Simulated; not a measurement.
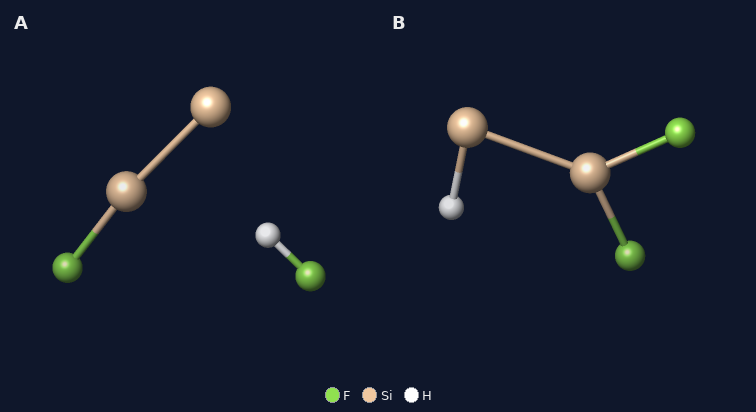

2 stationary structures of one formula. Charge −1, singlet. Geometries: PBE-D4/def2-SVPD. Electronic energies: PBE-D4/def2-SVPD, without zero-point energy. No frequency run is at hand to confirm each as a minimum.

Which is lowest in energy, and by how much?

B is lowest (Cs); A lies 1.954 eV above it (Cs).

Time and hardware: of two timed runs behind this (inputs of 5 atoms), the shorter needed 26 s of wall time and the longer 41 s, on 2 threads of Arm Neoverse V2. The hosts were shared, and the program was a development build.
